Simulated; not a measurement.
# Cs on Pt(111): change of the work function, part 2 of 3

How does one ordered layer of Cs (fcc site) change the work function of Pt(111), and what dipole does each adsorbate carry?

Plane-wave DFT, PBE, built-in PAW.

So far, work function, upper face (eV): step 2 (the clean slab) 5.70.

**3. The covered slab**

System of this step: Cs/Pt(111). The cell holds 17 atoms: 16 Pt and 1 Cs. Cell: a = 5.544 Å, b = 5.544 Å, c = 28.477 Å, α = 90.0°, β = 90.0°, γ = 60.0°. Vacuum lies along c.

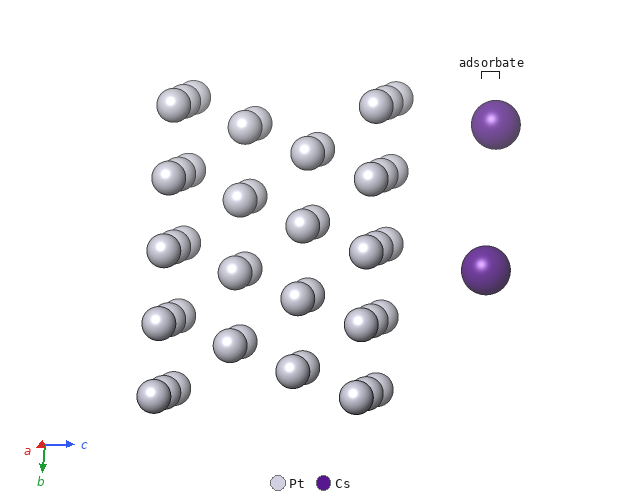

The cell of this step (platinum light grey, caesium purple). 1×2×1 cells are drawn. Some periodic images of atoms are drawn too.

The clean slab as it ended is repeated in the plane and the adsorbate is set on one face; the cell's size fixes the coverage, and the k-mesh shrinks with it to keep the sampling density about even. Adsorbate and upper layers relax, since the dipole depends on the height.

input.yaml reads:

```yaml
crystal:
  lattice:
    - [5.5437171645, 1.0e-10, 0.0]
    - [2.7718585822, 4.8009998959, 0.0]
    - [0.0, 0.0, 28.4773738174]
  atoms:
    - { symbol: Pt, position: [0.0, 0.0, 0.3160403785] }
    - { symbol: Pt, position: [0.1666666667, 0.1666666667, 0.3955144575] }
    - { symbol: Pt, position: [0.3333333333, 0.3333333333, 0.4765176957] }
    - { symbol: Pt, position: [0.0, 0.0, 0.5585309079] }
    - { symbol: Pt, position: [0.0, 0.5, 0.3160403785] }
    - { symbol: Pt, position: [0.1666666667, 0.6666666667, 0.3955144575] }
    - { symbol: Pt, position: [0.3333333333, 0.8333333333, 0.4765176957] }
    - { symbol: Pt, position: [0.0, 0.5, 0.5585309079] }
    - { symbol: Pt, position: [0.5, 0.0, 0.3160403785] }
    - { symbol: Pt, position: [0.6666666667, 0.1666666667, 0.3955144575] }
    - { symbol: Pt, position: [0.8333333333, 0.3333333333, 0.4765176957] }
    - { symbol: Pt, position: [0.5, 0.0, 0.5585309079] }
    - { symbol: Pt, position: [0.5, 0.5, 0.3160403785] }
    - { symbol: Pt, position: [0.6666666667, 0.6666666667, 0.3955144575] }
    - { symbol: Pt, position: [0.8333333333, 0.8333333333, 0.4765176957] }
    - { symbol: Pt, position: [0.5, 0.5, 0.5585309079] }
    - { symbol: Cs, position: [0.1666666667, 0.1666666667, 0.6839596215] }
kpoints:
  mp_grid: { grid: [6, 6, 1] }
hamiltonian:
  xc: pbe
scf:
  occupations: { method: fermi_dirac, width: 0.1 }
  convergence: { dr2_threshold: 1.0e-08 }
efield:
  axis: 3
  dipole_correction: true
  ramp_position: 0.97
  ramp_width: 0.06
relax:
  f_tol: 0.02
  max_steps: 60
  constraints: [{ sites: [0, 1, 4, 5, 8, 9, 12, 13] }]
output:
  dos: { projected: true, e_range: [-8, 4] }
  write_potential: true
  write_density: true
  volumetric_format: npy
  elf: true
```

On the command line:

```console
$ dft run input.yaml --threads 4 --pin off --max-ram 6144MiB --backend cpu --events-out ev --progress --plain --runs-dir out
```

Numbers of over 12 decimals in the logs are rounded to 6 here.

Log:

```text
[...]
Crystal: 17 atoms, lattice volume = 757.936 Å³
Basis set: ecut = 420 eV, 14843 PW (Γ), exchange–correlation on 80×80×384 points (8 copies of the dense FFT grid, shifted against one another)
Bands: 179, of which v1, the nominal top of the filled ones, is band 149 counted from 1 (148 counted from 0)
Symmetry: 6 space group operations
[...]
k-points: 7 of 36 (time reversal used)
[...]
SCF iter   1: F=—  HF=-206036.262043 eV  |F-HF|=—  |Δ(HF+E_count)|=         —  Δρ=6.61e-3  dr2=4.06e0  ethr=1.77e-3  p=0.522 e·Å  D=1.25e-1 V/Å  ΔV_dip=-3.55 eV  dr2_dipole=2.07e-1  V_vac-E_F(+/−)=1.64/5.19 eV  ⟨swp⟩=8.6  Hψ=5471  notcnv=0  defer=36
[...]
SCF iter  12: F=-206036.207788 eV  HF=-206036.207788 eV  |F-HF|=2.10e-8  |Δ(HF+E_count)|=   1.11e-7  Δρ=6.85e-7  dr2=9.14e-9  ethr=3.37e-12  p=0.532 e·Å  D=1.27e-1 V/Å  ΔV_dip=-3.62 eV  dr2_dipole=5.55e-10  V_vac-E_F(+/−)=2.04/5.66 eV  ⟨swp⟩=14.0  Hψ=10134  notcnv=0
SCF 1 converged in 12 iterations: F = -206036.207788 eV  dr2 = 9.14e-9
[...]
relax step   1: F+E_penalty+E_count = -206036.20778761 eV  Δ(F+E_penalty+E_count) = +0.000e0 eV  max|allowed force component| = 7.885e-1 eV/Å  Δτ_max = 0.0000 Å  (12 SCF iters, accepted)
[...]
SCF iter  11: F=-206036.312602 eV  HF=-206036.312602 eV  |F-HF|=1.02e-9  |Δ(HF+E_count)|=   5.70e-9  Δρ=3.59e-7  dr2=2.72e-9  ethr=3.37e-12  p=0.546 e·Å  D=1.30e-1 V/Å  ΔV_dip=-3.71 eV  dr2_dipole=3.91e-11  V_vac-E_F(+/−)=1.95/5.66 eV  ⟨swp⟩=14.0  Hψ=8758  notcnv=0
SCF 2 converged in 11 iterations: F = -206036.312602 eV  dr2 = 2.72e-9
[...]
relax step   2: F+E_penalty+E_count = -206036.31260155 eV  Δ(F+E_penalty+E_count) = -1.048e-1 eV  max|allowed force component| = 7.628e-1 eV/Å  Δτ_max = 0.0997 Å  (11 SCF iters, accepted)
SCF iter   1: F=—  HF=-206036.459663 eV  |F-HF|=—  |Δ(HF+E_count)|=         —  Δρ=1.88e-3  dr2=1.49e-1  ethr=1.45e-3  p=0.546 e·Å  D=1.30e-1 V/Å  ΔV_dip=-3.71 eV  dr2_dipole=7.02e-3  V_vac-E_F(+/−)=1.97/5.68 eV  ⟨swp⟩=4.9  Hψ=2388  notcnv=0  defer=58
[...]
SCF iter  12: F=-206036.456495 eV  HF=-206036.456495 eV  |F-HF|=2.10e-9  |Δ(HF+E_count)|=   1.20e-8  Δρ=4.26e-7  dr2=5.01e-9  ethr=3.37e-12  p=0.573 e·Å  D=1.37e-1 V/Å  ΔV_dip=-3.89 eV  dr2_dipole=4.66e-10  V_vac-E_F(+/−)=1.77/5.67 eV  ⟨swp⟩=13.1  Hψ=9684  notcnv=0
SCF 3 converged in 12 iterations: F = -206036.456495 eV  dr2 = 5.01e-9
relax step   3: F+E_penalty+E_count = -206036.45649531 eV  Δ(F+E_penalty+E_count) = -1.439e-1 eV  max|allowed force component| = 6.007e-1 eV/Å  Δτ_max = 0.1955 Å  (12 SCF iters, accepted)
[...]
relax step   4: F+E_penalty+E_count = -206036.54570766 eV  Δ(F+E_penalty+E_count) = -8.921e-2 eV  max|allowed force component| = 2.657e-1 eV/Å  Δτ_max = 0.1960 Å  (12 SCF iters, accepted)
[...]
relax step   5: F+E_penalty+E_count = -206036.56435284 eV  Δ(F+E_penalty+E_count) = -1.865e-2 eV  max|allowed force component| = 1.075e-1 eV/Å  Δτ_max = 0.0980 Å  (11 SCF iters, accepted)
SCF iter   1: F=—  HF=-206036.565614 eV  |F-HF|=—  |Δ(HF+E_count)|=         —  Δρ=5.00e-4  dr2=1.80e-2  ethr=1.05e-5  p=0.614 e·Å  D=1.47e-1 V/Å  ΔV_dip=-4.17 eV  dr2_dipole=5.76e-3  V_vac-E_F(+/−)=1.49/5.66 eV  ⟨swp⟩=3.7  Hψ=2518  notcnv=0  defer=35
[...]
SCF iter  10: F=-206036.566397 eV  HF=-206036.566397 eV  |F-HF|=5.24e-9  |Δ(HF+E_count)|=   8.56e-9  Δρ=3.09e-7  dr2=6.84e-9  ethr=3.37e-12  p=0.618 e·Å  D=1.48e-1 V/Å  ΔV_dip=-4.20 eV  dr2_dipole=6.03e-10  V_vac-E_F(+/−)=1.45/5.65 eV  ⟨swp⟩=8.7  Hψ=7390  notcnv=0
SCF 6 converged in 10 iterations: F = -206036.566397 eV  dr2 = 6.84e-9
relax step   6: F+E_penalty+E_count = -206036.56639675 eV  Δ(F+E_penalty+E_count) = -2.044e-3 eV  max|allowed force component| = 1.581e-2 eV/Å  Δτ_max = 0.0416 Å  (10 SCF iters, accepted)
NSCF: frozen V_eff on 7 k-points
[...]
WARN: The output density's exchange-correlation potential varies sharply where the density is thin. Do not read a vacuum level from v_tot or v_xc, or from such a field of the output density. On a cell that repeats whose density bears no net charge and no dipole along the vacuum's axis use v_es (v_loc + v_h of the components); under efield.dipole_correction with no amplitude use v_es + v_field, which holds any externa [...]
SCF converged after 10 iterations
Free energy (F): -206036.566397 eV
[...]
Internal energy: -206035.707355 eV  (E = F + TS)
E sigma→0 (E₀):  -206036.136876 eV
Entropy (-TS):   -0.859042 eV (-50.532 meV/atom)
Fermi energy:    5.694520 eV
Dipole field:    D = 0.147655 V/Å  (p = 0.618470 e·Å, saw-weighted, corrected)
Work function:   Φ+ = 1.4499 eV   Φ− = 5.6549 eV
[...]
--- Forces (eV/Å), atoms counted from 1 ---
  atom   1  Pt     0.00071530     0.00041298    -0.49011491
  atom   2  Pt     0.00000000    -0.00000000     0.50566790
  atom   3  Pt     0.00081649     0.00047140    -0.00329414
  atom   4  Pt     0.00225657     0.00130283     0.00272037
  atom   5  Pt     0.00000000    -0.00082596    -0.49011491
  atom   6  Pt     0.02815612    -0.01625595     0.46979354
  atom   7  Pt     0.00000000    -0.00094280    -0.00329414
  atom   8  Pt     0.00000000    -0.00260566     0.00272037
  atom   9  Pt    -0.00071530     0.00041298    -0.49011491
  atom  10  Pt    -0.00000000     0.03251189     0.46979354
  atom  11  Pt    -0.00081649     0.00047140    -0.00329414
  atom  12  Pt    -0.00225657     0.00130283     0.00272037
  atom  13  Pt     0.00000000     0.00000000    -0.44384378
  atom  14  Pt    -0.02815612    -0.01625595     0.46979354
  atom  15  Pt    -0.00000000     0.00000000    -0.00506340
  atom  16  Pt     0.00000000     0.00000000    -0.00992007
  atom  17  Cs     0.00000000    -0.00000000     0.01580742
  max |Σ_I F_I| component: 3.73e-5 eV/Å
--- Band table (eV; the first three rows and the last of 7) ---
  k-point 0: bands = [... 145 lower, 6.0377, 6.0377, 6.2770, 6.2823, 6.2848, 6.2848, 6.3109, 6.3146, ... 26 higher]
  k-point 1: bands = [... 145 lower, 5.7864, 5.8027, 5.8121, 5.8152, 5.9777, 6.0097, 6.0131, 6.0449, ... 26 higher]
  k-point 2: bands = [... 145 lower, 5.2961, 5.3249, 5.6603, 5.6741, 5.6817, 5.7418, 5.9796, 5.9912, ... 26 higher]
  k-point 6: bands = [... 145 lower, 5.2751, 5.2985, 5.3194, 5.3202, 5.3761, 5.4169, 5.4362, 5.4376, ... 26 higher]
--- Relaxed structure (6 steps of the walk, 6 accepted, 0 SCFs on fresh bases) ---
  F+E_penalty+E_count = -206036.56639675 eV   max|allowed force component| = 1.581e-2 eV/Å
  atoms:
    - { symbol: Pt, position: [-1.7959490104491818e-17, -1.7959490104491818e-17, 0.316040] }
    - { symbol: Pt, position: [0.166667, 0.166667, 0.395514] }
    - { symbol: Pt, position: [0.333689, 0.333689, 0.477085] }
    - { symbol: Pt, position: [-0.00112093, -0.00112093, 0.559074] }
    - { symbol: Pt, position: [2.7755575615628914e-17, 0.500000, 0.316040] }
    - { symbol: Pt, position: [0.166667, 0.666667, 0.395514] }
    - { symbol: Pt, position: [0.333689, 0.832621, 0.477085] }
    - { symbol: Pt, position: [-0.00112093, 0.502242, 0.559074] }
    - { symbol: Pt, position: [0.500000, -1.7959490104895715e-17, 0.316040] }
    - { symbol: Pt, position: [0.666667, 0.166667, 0.395514] }
    - { symbol: Pt, position: [0.832621, 0.333689, 0.477085] }
    - { symbol: Pt, position: [0.502242, -0.00112093, 0.559074] }
    - { symbol: Pt, position: [0.500000, 0.500000, 0.316040] }
    - { symbol: Pt, position: [0.666667, 0.666667, 0.395514] }
    - { symbol: Pt, position: [0.833333, 0.833333, 0.476021] }
    - { symbol: Pt, position: [0.500000, 0.500000, 0.561504] }
    - { symbol: Cs, position: [0.166667, 0.166667, 0.661807] }
```

Wall time 3.9 min (4 threads of Arm Neoverse V1, shared host); peak memory 3.2 GiB; 15 min of CPU time.

Relaxation path:

```
step  energy less that of the first step (eV)  largest force component (eV/Å)
   1                                   0.0000                          0.7885
   2                                  -0.1048                          0.7628
   3                                  -0.2487                          0.6007
   4                                  -0.3379                          0.2657
   5                                  -0.3566                          0.1075
   6                                  -0.3586                          0.0158
```

Forces are held to the 6 operations that the run works with; a distortion that breaks them can't arise in this run.

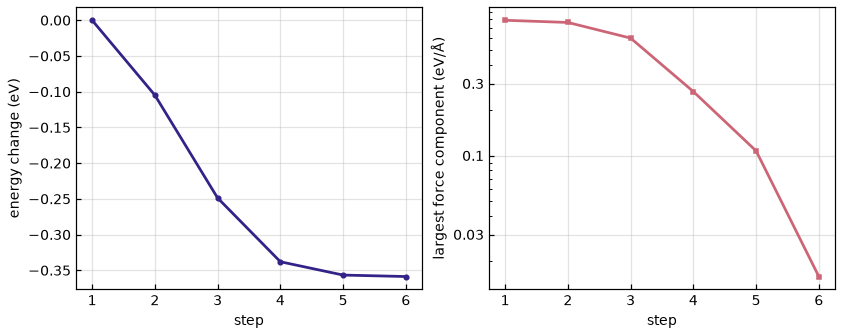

Energy and largest force along the relaxation.

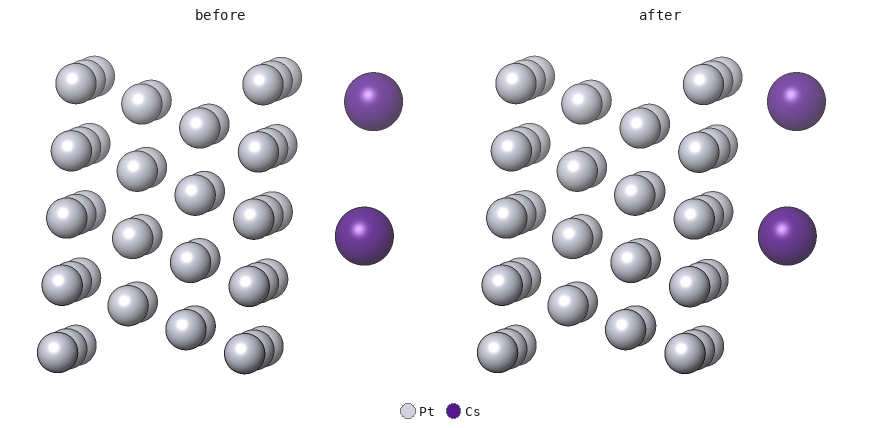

Before and after, at one scale.

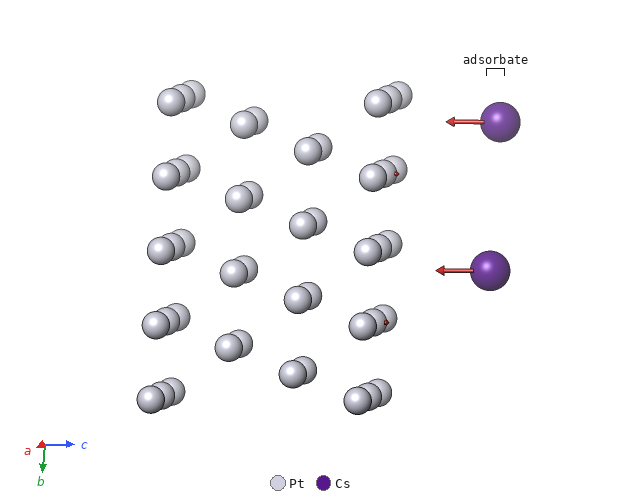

Displacements in the relaxation, exaggerated; the longest in the cell stands for 0.63 Å. 1×2×1 cells are drawn. Some periodic images of atoms are drawn too.

The atoms that moved most (Å):

```
atom      dx      dy      dz  length
Cs17   0.000   0.000  -0.631   0.631
Pt16   0.000   0.000   0.085   0.085
 Pt4  -0.009  -0.005   0.015   0.019
Pt12   0.009  -0.005   0.015   0.019
 Pt8   0.000   0.011   0.015   0.019
 Pt7   0.000  -0.003   0.016   0.017
 Pt3   0.003   0.002   0.016   0.017
Pt11  -0.003   0.002   0.016   0.017
```

The relaxed structure:

```
Pt Cs
1.0
     5.54372    0.00000    0.00000
     2.77186    4.80100    0.00000
     0.00000    0.00000   28.47737
Pt Cs
16 1
Direct
  0.00000 0.00000 0.31604
  0.16667 0.16667 0.39551
  0.33369 0.33369 0.47708
  0.99888 0.99888 0.55907
  0.00000 0.50000 0.31604
  0.16667 0.66667 0.39551
  0.33369 0.83262 0.47708
  0.99888 0.50224 0.55907
  0.50000 0.00000 0.31604
  0.66667 0.16667 0.39551
  0.83262 0.33369 0.47708
  0.50224 0.99888 0.55907
  0.50000 0.50000 0.31604
  0.66667 0.66667 0.39551
  0.83333 0.83333 0.47602
  0.50000 0.50000 0.56150
  0.16667 0.16667 0.66181
```

Numbers from this step:

- energy at zero smearing: -206036.1369 eV
- work function, upper face: 1.450 eV
- work function, lower face: 5.655 eV
- dipole along the normal: 0.6185 e·Å
- step between the vacuum levels: -4.205 eV

Running mean over 2.263 Å of the planar mean; the ramp of the sawtooth is left out. The electron's electrostatic potential energy less the Fermi level by z:

```
z (Å)  electron's electrostatic potential energy less the Fermi level (eV)
    4                                                                 5.65
    6                                                                 5.59
    8                                                                -4.99
   10                                                                -12.1
   12                                                                -11.7
   14                                                                -11.7
   16                                                                -11.5
   18                                                               0.0217
   20                                                               -0.607
   22                                                                 1.33
   24                                                                 1.44
```

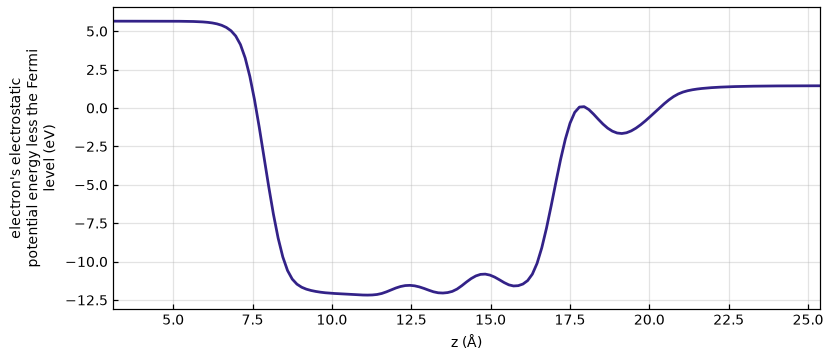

Electron's electrostatic potential energy less the Fermi level against z.

(Continued in part 3 of 3.)

[Logs are printed without paths, hosts, clocks, repeated set-up lines and the standing remarks that a program may print on its own settings, such as how far it seeks lower states.]

[Hosts, paths, dates, database ids (printed as entryN), source tags and the programs' standing remarks are cut or masked in the printed files.]

[Maps of the electrostatic potential energy from the program leave out the sawtooth potential of an applied field or a dipole correction, so their vacuum need not be flat; planar profiles and work functions include it.]
